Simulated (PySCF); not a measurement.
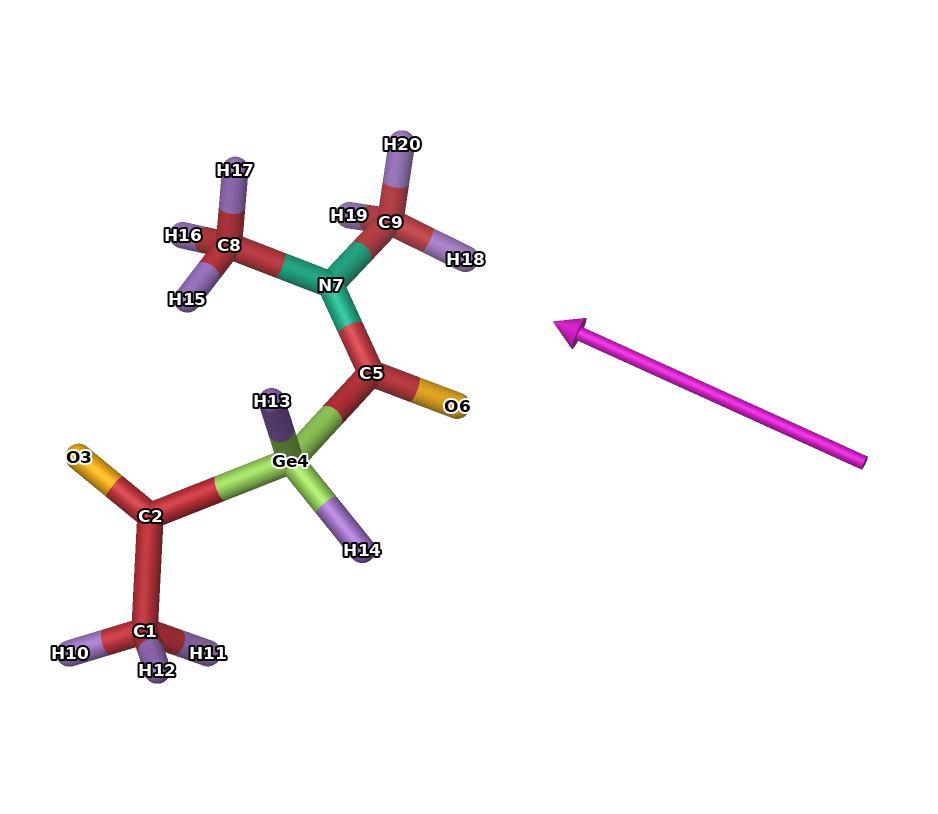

The arrow beside the molecule shows the direction of the dipole moment, from the negative to the positive end (its length means nothing). Computed geometry: GFN2-xTB optimisation. No frequency run is at hand to confirm it as a minimum. Method: PBE0/pcSseg-1, gas phase (PySCF 2.14.0).

How large is the dipole moment?

Answer. 1.52 D; it points from the side of O6, H14 to the side of H16 (the outermost atoms at the two ends).

The geometry is semi-empirical. Around Ge such bond lengths and angles can be off by a tenth of an ångström or more and by several degrees, and values that hang on the shape move with them.

Run time: the PBE0/pcSseg-1 NMR shielding run behind this (20 atoms in its input) took 1.7 min (wall time) on one thread of Arm Neoverse N1, with a peak memory of 1.1 GiB. The host was shared with other jobs.
